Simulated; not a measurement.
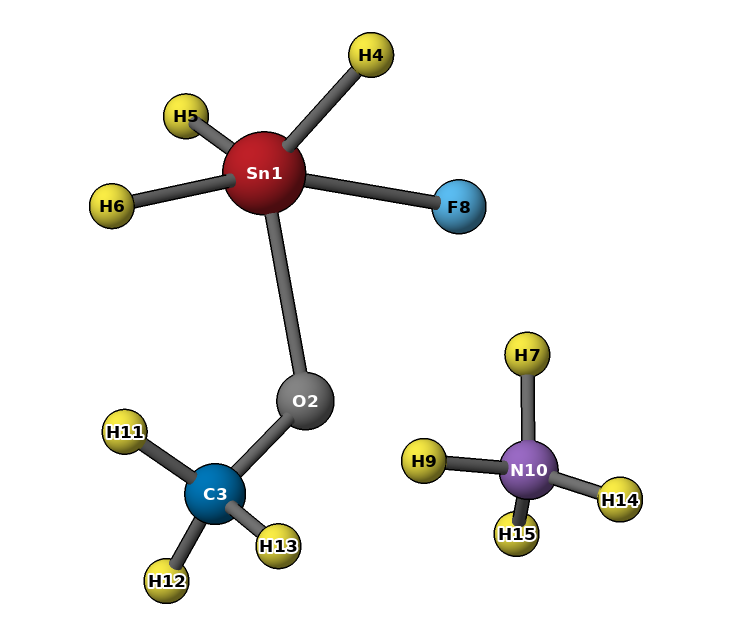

The questions are on Mulliken charges. The computed structure is the end point of a PBE0-D4/def2-TZVP saddle-point search. Properties computed with RKS PBE0-D4/def2-TZVP, core potentials on Sn.

Give the Mulliken charges atom by atom.

```json
{"atom": "Sn1", "value (e)": "0.69"}
{"atom": "O2", "value (e)": "−0.63"}
{"atom": "C3", "value (e)": "−0.15"}
{"atom": "H4", "value (e)": "−0.08"}
{"atom": "H5", "value (e)": "−0.08"}
{"atom": "H6", "value (e)": "−0.14"}
{"atom": "H7", "value (e)": "0.35"}
{"atom": "F8", "value (e)": "−0.60"}
{"atom": "H9", "value (e)": "0.34"}
{"atom": "N10", "value (e)": "−0.55"}
{"atom": "H11", "value (e)": "0.12"}
{"atom": "H12", "value (e)": "0.11"}
{"atom": "H13", "value (e)": "0.11"}
{"atom": "H14", "value (e)": "0.27"}
{"atom": "H15", "value (e)": "0.27"}
```

Mulliken values depend strongly on the basis set and can even reverse the polarity of a bond.

Cost: the run behind this (15 atoms in its input) took 82 s (wall time) on one NVIDIA H100 GPU, with 2 threads (processor not recorded). The GPU was shared, and the program was a development build.
